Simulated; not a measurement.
# Run report: O2, frequency calculation

System: O2, multiplicity 3.
Method: B3LYP/6-31G*, UKS.

The geometry was optimised with B3LYP/6-31G*. Figures and captions count atoms from 1; the log counts them from 0 in places.

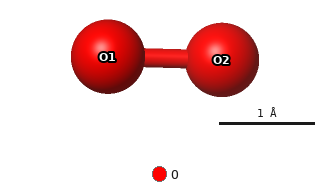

Figure 1. The structure as given in the input (ball-and-stick view, seen at a tilt; atoms are numbered from 1 in the order of the input).

**Input file**
```yaml
crystal:
  periodic: [false, false, false]
  atoms:
    - {symbol: O, position_ang: [0.518831, -0.167853, 0.267231]}
    - {symbol: O, position_ang: [-0.518831, 0.167853, -0.267231]}
basis:
  gaussian:
    orbitals: "6-31G*"
total_charge: 0
magnetization:
  spin_polarized: true
  initial_magnetization: 2
hamiltonian:
  xc: {name: B3LYP}
phonons:
  temperatures: {t_min: 298.15, t_max: 298.15, t_step: 1}
```

Run on 1 thread of Arm Neoverse V1, 24 GiB of memory available, shared host.

Launch command:
```bash
dft run in.yaml --threads 1 --pin off --max-ram 3480MiB --events-out events.jsonl --progress --plain --runs-dir runs
```

**Log**
```
Functional definition: B3LYP
  name "B3LYP"
  parameter a0 = 0.2
  parameter ax = 0.72
  parameter ac = 0.81
  exchange = (1 - a0 - ax)*slater_x + ax*b88_x + a0*exact_x
  correlation = (1 - ac)*vwn_rpa_c + ac*lyp_c
271 factors; integrals over basis functions are off by at most 9.4e-5 eV
mean field evaluation 1: about -4090.0679 eV, gradient 1.0e1 eV
mean field evaluation 2: about -4090.3284 eV, gradient 5.1e0 eV
mean field evaluation 4: about -4090.4140 eV, gradient 1.8e-1 eV
mean field evaluation 8: about -4090.4166 eV, gradient 5.9e-4 eV
mean field -4090.41660392 eV, -150.3200376101 hartree, gradient 2.0e-5 eV, S^2 2.006604; 0 other end points of the search recorded, 0 dependent functions left out
the calculation of the forces begins
reference -4090.41667651 eV, -150.3200402778 hartree; 9, 7 occupied and 21, 23 virtual orbitals, 271 factors
these checks for a lower state are left out or cut short: stability, starts, cluster_reference, orbital_swaps, neighbouring_geometries, increment
271 factors; integrals over basis functions are off by at most 9.4e-5 eV
mean field evaluation 16: about -4090.4166 eV, gradient 1.3e-4 eV
mean field -4090.41660392 eV, -150.3200376101 hartree, gradient 8.1e-8 eV, S^2 2.006604; 0 other end points of the search recorded, 0 dependent functions left out
the calculation of the forces begins
reference -4090.41667651 eV, -150.3200402778 hartree; 9, 7 occupied and 21, 23 virtual orbitals, 271 factors
these checks for a lower state are left out or cut short: stability, starts, cluster_reference, orbital_swaps, neighbouring_geometries, increment
271 factors; integrals over basis functions are off by at most 9.4e-5 eV
mean field -4090.41660392 eV, -150.3200376101 hartree, gradient 8.1e-8 eV, S^2 2.006604; 0 other end points of the search recorded, 0 dependent functions left out
the calculation of the forces begins
reference -4090.41667651 eV, -150.3200402778 hartree; 9, 7 occupied and 21, 23 virtual orbitals, 271 factors
these checks for a lower state are left out or cut short: stability, starts, cluster_reference, orbital_swaps, neighbouring_geometries, increment
271 factors; integrals over basis functions are off by at most 9.4e-5 eV
mean field evaluation 32: about -4090.4166 eV, gradient 3.4e-7 eV
mean field -4090.41660392 eV, -150.3200376101 hartree, gradient 8.2e-8 eV, S^2 2.006604; 0 other end points of the search recorded, 0 dependent functions left out
the calculation of the forces begins
reference -4090.41667651 eV, -150.3200402778 hartree; 9, 7 occupied and 21, 23 virtual orbitals, 271 factors
these checks for a lower state are left out or cut short: stability, starts, cluster_reference, orbital_swaps, neighbouring_geometries, increment
271 factors; integrals over basis functions are off by at most 9.4e-5 eV
mean field -4090.41660392 eV, -150.3200376101 hartree, gradient 8.2e-8 eV, S^2 2.006604; 0 other end points of the search recorded, 0 dependent functions left out
the calculation of the forces begins
reference -4090.41667651 eV, -150.3200402778 hartree; 9, 7 occupied and 21, 23 virtual orbitals, 271 factors
these checks for a lower state are left out or cut short: stability, starts, cluster_reference, orbital_swaps, neighbouring_geometries, increment
271 factors; integrals over basis functions are off by at most 9.4e-5 eV
mean field -4090.41635251 eV, -150.3200283709 hartree, gradient 1.6e-6 eV, S^2 2.006622; 0 other end points of the search recorded, 0 dependent functions left out
the calculation of the forces begins
reference -4090.41642513 eV, -150.3200310396 hartree; 9, 7 occupied and 21, 23 virtual orbitals, 271 factors
these checks for a lower state are left out or cut short: stability, starts, cluster_reference, orbital_swaps, neighbouring_geometries, increment
271 factors; integrals over basis functions are off by at most 9.4e-5 eV
mean field -4090.41634937 eV, -150.3200282555 hartree, gradient 9.6e-7 eV, S^2 2.006586; 0 other end points of the search recorded, 0 dependent functions left out
the calculation of the forces begins
reference -4090.41642193 eV, -150.3200309221 hartree; 9, 7 occupied and 21, 23 virtual orbitals, 271 factors
Total energy: -4090.41667651 eV, -150.3200402778 hartree
Atom 0 at     0.518831    -0.167853     0.267231 Å, force     0.000024    -0.000008     0.000012 eV/Å
Atom 1 at    -0.518831     0.167853    -0.267231 Å, force    -0.000024     0.000008    -0.000012 eV/Å
Dipole moment:    -0.000000     0.000000    -0.000000 e Å
Vibrations: 1658.92 cm⁻¹, zero-point energy 0.102840 eV
```

**Results in brief**

- outcome: converged
- total energy: −150.320040 hartree
- basis functions: 30
- largest force: 0.000 eV/Å
- ⟨S²⟩: 2.007
- zero-point energy: 0.003779 hartree
- dipole moment: 0.00 D
- wavenumbers, lowest and highest: 1659 cm⁻¹
- wall time: 2.3 s
- peak memory: 0.081 GiB
